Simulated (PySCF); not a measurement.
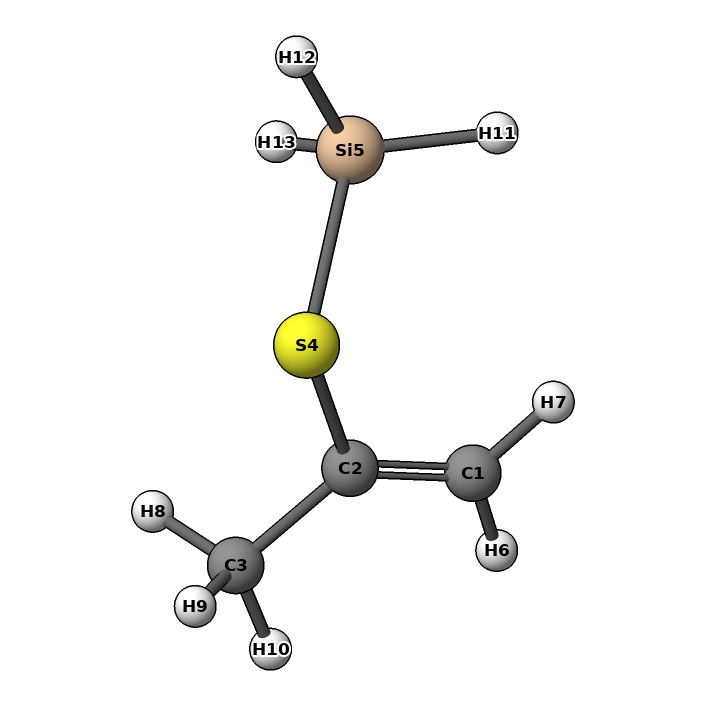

The questions are on isotropic NMR shieldings of the C atoms. Geometry: an image of a reaction path computed with GFN2-xTB, not a minimum. Level of theory: GIAO PBE0/pcSseg-1 NMR shielding, non-relativistic, gas phase (PySCF 2.14.0).

Give the isotropic NMR shieldings of the C atoms atom by atom.

```tsv
atom	σ (ppm)
C1	61.6
C2	35.2
C3	155.6
```

The PBE0/pcSseg-1 NMR shielding run behind this (13 atoms in its input) took 9.3 s (wall time) on one thread of Arm Neoverse V2, with a peak memory of 0.76 GiB. The host was shared, so the time is rough.
